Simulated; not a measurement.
# Ta2S3: a trial structure relaxed, part 2 of 2

Aim: relax Ta2S3 from this start, random cell with space group Amm2 (No. 38), and see where it ends.

DFT PBE, scalar-relativistic, plane waves, PAW.

## Step 3: Coarse relaxation

input.yaml

```yaml
crystal:
  lattice:
    - [5.647708555, 0.0, 0.0]
    - [-2.8238542775, 4.8910590818, 0.0]
    - [0.0, 0.0, 3.2166198565]
  atoms:
    - { symbol: Ta, position: [0.6666666667, 0.3333333333, 0.5] }
    - { symbol: Ta, position: [0.3333333333, 0.6666666667, 0.5] }
    - { symbol: S, position: [0.0, 0.3189247845, 0.0] }
    - { symbol: S, position: [0.3189247845, 0.0, 0.0] }
    - { symbol: S, position: [0.6810752155, 0.6810752155, 0.0] }
basis:
  ecutwfc: 420
kpoints:
  mp_grid: { grid: [6, 6, 6] }
hamiltonian:
  xc: pbe
scf:
  occupations: { method: gaussian, width: 0.1 }
  lower_state_search: "off"
output:
  forces: true
  stress: true
  eigenvalues: true
relax:
  adjacent_minimum: "off"
  f_tol: 0.04
  max_steps: 70
  cell: { stress_tol: 0.4 }
```

Run with:

```
dft run input.yaml --threads 1 --pin off --max-ram 2560MiB --backend cpu --events-out ev --progress --plain --runs-dir out
```

The program printed, cut to the lines that bear on the results:

```text
Warning: RAYON_NUM_THREADS=1 ignored (pool sized by the plan → 1); use --threads N
[...]
Pseudopotentials: kind: paw
Pseudopotential: Ta, paw, valence charge 13, recommended cutoff 420 eV (normal), Ta.paw
Pseudopotential: S, paw, valence charge 6, recommended cutoff 420 eV (normal), S.paw
Functional definition: PBE
[...]
Crystal: 5 atoms, lattice volume = 88.854 Å³
Basis set: ecut = 420 eV, 1751 PW (Γ), exchange–correlation on 80×80×48 points (8 copies of the dense FFT grid, shifted against one another)
Bands: 27, of which v1, the nominal top of the filled ones, is band 22 counted from 1 (21 counted from 0)
Symmetry: 12 space group operations
Space group: P-62m (ITA 189), of the structure as read, at distance tolerance 4.5e-5 Å
k-points: 28 of 216 (time reversal used)
[...]
--- Stress (GPa, compression-positive) ---
       -0.041072      -0.000000       0.000000
        0.000000      -0.041072       0.000000
        0.000000       0.000000      -0.163712
  P = ⅓ Tr σ = -0.0820 GPa (-0.820 kbar)
--- Band table (eV; the first three rows and the last of 28) ---
[... band rows left out ...]
[...]
--- Relaxed structure (3 steps of the walk, 2 accepted, 1 SCFs on fresh bases) ---
  F+E_penalty+E_count = -22574.61625654 eV   max|allowed force component| = 5.900e-3 eV/Å   (the final SCF, on the basis selected at the relaxed cell)
  cell:  # Å, volume = 89.7706 Å³
    - [5.693457979655002, 0.0, 0.0]
    - [-2.846728989827501, 4.930679245760457, 0.0]
    - [0.0, 0.0, 3.1977984151210874]
  atoms:
    - { symbol: Ta, position: [0.6666666666666667, 0.33333333333333337, 0.5] }
    - { symbol: Ta, position: [0.33333333333333337, 0.6666666666666669, 0.5] }
    - { symbol: S, position: [2.7755575615628914e-17, 0.32041175056671894, 0.0] }
    - { symbol: S, position: [0.3204117505667189, 1.064017085235212e-19, 0.0] }
    - { symbol: S, position: [0.6795882494332812, 0.6795882494332813, 0.0] }
```

Wall time 25 s (1 thread of Arm Neoverse V2, shared host); peak memory 0.34 GiB.

Step by step:

| step | E - E(step 1) (eV/cell) | largest force component (eV/Å) | pressure (GPa) | volume (Å³) |
| --- | --- | --- | --- | --- |
| 1 | 0.0000 | 0.0128 | 0.63 | 88.85 |
| 2 | 0.0059 | 0.0425 | -0.36 | 90.51 |
| 3 | -0.0073 | 0.0059 | -0.08 | 89.77 |
| 4 | -0.0075 | 0.0059 | -0.08 | 89.77 |

Step 1 is the start. Step 4 repeats the geometry before it on a plane-wave basis chosen anew for that cell, so its energy need not be comparable with the rows above. Step 2 was tried and not accepted.

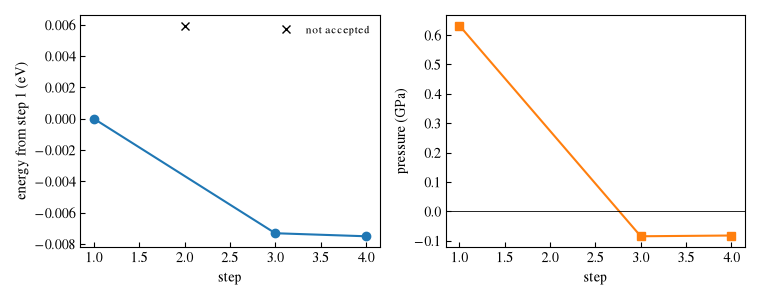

Energy and pressure along the relaxation.

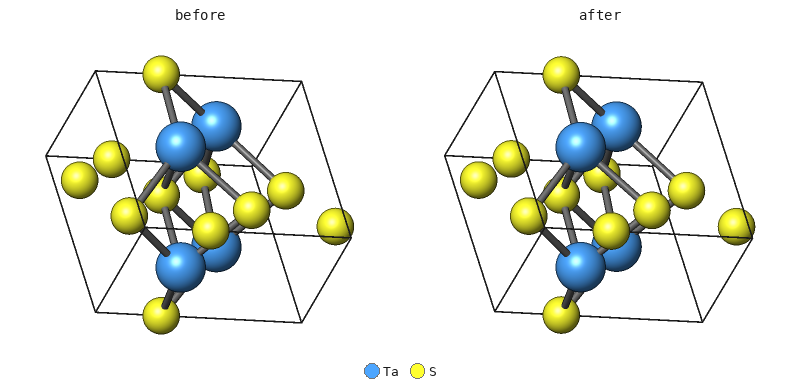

Before and after, at one scale. The change is too small to see at this scale.

|  | before | after | change |
| --- | --- | --- | --- |
| a (Å) | 5.648 | 5.693 | +0.8 % |
| b (Å) | 5.648 | 5.693 | +0.8 % |
| c (Å) | 3.217 | 3.198 | -0.6 % |
| volume (Å³/atom) | 17.77 | 17.95 | +1.0 % |
| shortest distance (Å) | 2.508 | 2.511 | +0.1 % |
| space group (0.01 Å) | P-62m | P-62m | same |

The run keeps the 12 symmetry operations of the start, so it could not have lowered the symmetry.

## Step 4: The relaxation

input.yaml

```yaml
crystal:
  lattice:
    - [5.6934579797, 0.0, 0.0]
    - [-2.8467289898, 4.9306792458, 0.0]
    - [0.0, 0.0, 3.1977984151]
  atoms:
    - { symbol: Ta, position: [0.6666666667, 0.3333333333, 0.5] }
    - { symbol: Ta, position: [0.3333333333, 0.6666666667, 0.5] }
    - { symbol: S, position: [0.0, 0.3204117506, 0.0] }
    - { symbol: S, position: [0.3204117506, 0.0, 0.0] }
    - { symbol: S, position: [0.6795882494, 0.6795882494, 0.0] }
basis:
  ecutwfc: 420
kpoints:
  mp_grid: { grid: [12, 12, 12] }
hamiltonian:
  xc: pbe
scf:
  occupations: { method: gaussian, width: 0.1 }
output:
  forces: true
  stress: true
  eigenvalues: true
relax:
  adjacent_minimum: "off"
  f_tol: 0.01
  max_steps: 80
  cell: { stress_tol: 0.05 }
```

Run with:

```
dft run input.yaml --threads 1 --pin off --max-ram 2560MiB --backend cpu --events-out ev --progress --plain --runs-dir out
```

The program printed, cut to the lines that bear on the results:

```text
Warning: RAYON_NUM_THREADS=1 ignored (pool sized by the plan → 1); use --threads N
[...]
[... 4 set-up lines as earlier in the session ...]
[...]
Crystal: 5 atoms, lattice volume = 89.771 Å³
Basis set: ecut = 420 eV, 1763 PW (Γ), exchange–correlation on 80×80×48 points (8 copies of the dense FFT grid, shifted against one another)
Bands: 27, of which v1, the nominal top of the filled ones, is band 22 counted from 1 (21 counted from 0)
[... 2 set-up lines as earlier in the session ...]
k-points: 133 of 1728 (time reversal used)
[...]
       -0.000000       0.000000      -0.006042
  P = ⅓ Tr σ = -0.0067 GPa (-0.067 kbar)
--- Band table (eV; the first three rows and the last of 133) ---
[... band rows left out ...]
[...]
--- Relaxed structure (3 steps of the walk, 2 accepted, 1 SCFs on fresh bases) ---
  F+E_penalty+E_count = -22574.61275088 eV   max|allowed force component| = 8.053e-5 eV/Å   (the final SCF, on the basis selected at the relaxed cell)
  cell:  # Å, volume = 89.5246 Å³
    - [5.683828471029143, -2.8818942084734418e-11, -5.605320016072713e-31]
    - [-2.841914235489614, 4.922339846678911, 9.568870928852429e-20]
    - [-1.690665503983661e-34, 6.20590364229385e-20, 3.19985307457742]
  atoms:
    - { symbol: Ta, position: [0.6666666666666665, 0.33333333333333337, 0.5] }
    - { symbol: Ta, position: [0.33333333333333337, 0.6666666666666667, 0.5] }
    - { symbol: S, position: [-1.8752514280013093e-40, 0.31970418591690747, 2.018741892917109e-20] }
    - { symbol: S, position: [0.3197041859169074, -2.8787569566432446e-20, -1.1820891740111082e-31] }
    - { symbol: S, position: [0.6802958140830926, 0.6802958140830926, -2.0187418929052904e-20] }
```

Run time: 2.1 min. Hardware: 1 thread of Arm Neoverse V2, shared host; peak memory 0.51 GiB.

Step by step:

| step | E - E(step 1) (eV/cell) | largest force component (eV/Å) | pressure (GPa) | volume (Å³) |
| --- | --- | --- | --- | --- |
| 1 | 0.0000 | 0.0160 | -0.15 | 89.77 |
| 2 | 0.0001 | 0.0264 | 0.20 | 89.19 |
| 3 | -0.0004 | 0.0001 | -0.01 | 89.52 |
| 4 | -0.0003 | 0.0001 | -0.01 | 89.52 |

Step 1 is the start. Step 4 repeats the geometry before it on a plane-wave basis chosen anew for that cell, so its energy need not be comparable with the rows above. Step 2 was tried and not accepted.

|  | before | after | change |
| --- | --- | --- | --- |
| a (Å) | 5.693 | 5.684 | -0.2 % |
| b (Å) | 5.693 | 5.684 | -0.2 % |
| c (Å) | 3.198 | 3.200 | +0.1 % |
| volume (Å³/atom) | 17.95 | 17.90 | -0.3 % |
| shortest distance (Å) | 2.511 | 2.510 | 0.0 % |
| space group (0.01 Å) | P-62m | P-62m | same |

Forces and stress were held to the start's 12 operations: a distortion of lower symmetry was not tested.

## Step 5: Results

What follows sums up all 2 parts. Changes of volume or cell count from the first structure of part 1.

Formation energies count from the elements, computed with the same settings in runs not shown here.

| quantity | value |
| --- | --- |
| cell | a = 5.684 Å, b = 5.684 Å, c = 3.200 Å, α = 90.00°, β = 90.00°, γ = 120.00° |
| space group | P-62m (No. 189) |
| volume | 17.90 Å³/atom |
| gap on the mesh | none (metal) |
| formation energy from the elements | -0.785 eV/atom |

**Reading.** The structure ended in another space group than at the start: Amm2 to P-62m. With -0.79 eV/atom it lies under the elements, which doesn't yet make it stable against other compounds of them. The runs treat Ta without spin-orbit coupling.
